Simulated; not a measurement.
**B3O4: a trial structure relaxed**

Aim: relax B3O4 from this start, anti-Sn4As3 type (R-3m, No. 166), and see where it ends.

Method: DFT PBE, scalar-relativistic, plane waves, PAW.

## (1) The system as given

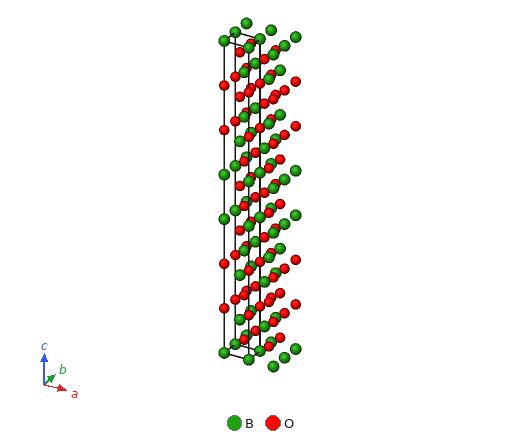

The starting structure, seen slightly off an axis (boron green, oxygen red). 2×2×1 cells are drawn. Atoms on the faces are drawn again on the opposite ones. The cell drawn here is the conventional one.

Structure file:

```
CELL_PARAMETERS angstrom
1.36852 0.79012 8.04389
-1.36852 0.79012 8.04389
0.00000 -1.58023 8.04389
ATOMIC_POSITIONS crystal
B 0.00000 0.00000 0.00000
B 0.57140 0.57140 0.57140
B 0.42860 0.42860 0.42860
O 0.85710 0.85710 0.85710
O 0.14290 0.14290 0.14290
O 0.71430 0.71430 0.71430
O 0.28570 0.28570 0.28570
```

## (2) Probe: one point at the start

Input file input.yaml:

```yaml
crystal:
  lattice:
    - [1.3685206815, 0.7901157839, 8.0438863736]
    - [-1.3685206815, 0.7901157839, 8.0438863736]
    - [0.0, -1.5802315677, 8.0438863736]
  atoms:
    - { symbol: B, position: [0.0, 0.0, 0.0] }
    - { symbol: B, position: [0.5714, 0.5714, 0.5714] }
    - { symbol: B, position: [0.4286, 0.4286, 0.4286] }
    - { symbol: O, position: [0.8571, 0.8571, 0.8571] }
    - { symbol: O, position: [0.1429, 0.1429, 0.1429] }
    - { symbol: O, position: [0.7143, 0.7143, 0.7143] }
    - { symbol: O, position: [0.2857, 0.2857, 0.2857] }
basis:
  ecutwfc: 420
kpoints:
  mp_grid: { grid: [9, 9, 9] }
hamiltonian:
  xc: pbe
scf:
  occupations: { method: gaussian, width: 0.1 }
  lower_state_search: "off"
output:
  forces: true
  stress: true
  eigenvalues: true
```

What it wrote (excerpt; [...] marks lines left out):

```text
[...]
SCF converged after 8 iterations
Free energy (F): -2723.568268 eV
[...]
E sigma→0 (E₀):  -2723.564764 eV
Entropy (-TS):   -0.007010 eV (-1.001 meV/atom)
Fermi energy:    9.722606 eV
[...]
--- Forces (eV/Å), atoms counted from 1 ---
  atom   1  B      0.00000000     0.00000000     0.00000000
  atom   2  B     -0.00000000    -0.00000000    -6.25698474
  atom   3  B      0.00000000     0.00000000     6.25698474
  atom   4  O      0.00000000     0.00000000    11.49671736
  atom   5  O      0.00000000    -0.00000000   -11.49671736
  atom   6  O      0.00000000    -0.00000000    -1.00769104
  atom   7  O      0.00000000     0.00000000     1.00769104
[...]
--- Stress (GPa, compression-positive) ---
      -17.254552       0.000000       0.000000
        0.000000     -17.254552      -0.000000
        0.000000      -0.000000     -22.977242
  P = ⅓ Tr σ = -19.1621 GPa (-191.621 kbar)
--- Band table (eV; the first three rows and the last of 85) ---
  k-point 0: bands = ["-13.7510", "-12.6791", "-11.5148", "-7.4940", "-1.6528", "1.7495", "3.8973", "4.5528", "4.5528", "4.5817", "4.5817", "6.8721", "6.8721", "7.1752", "8.4553", "8.8233", "8.8233", "10.0480", "12.8253", "13.3767", "13.3767", "14.3438", "14.4617", "15.1482"]
[...]
```

Wall time 5 s (1 thread of an Arm CPU, shared host); peak memory 0.35 GiB.

The probe gives pressure -19.2 GPa, largest force 11.50 eV/Å, gap on this mesh none (metal). Stress or forces are large, so a loose relaxation on a coarse mesh comes first.

[end of part 1 of 3]
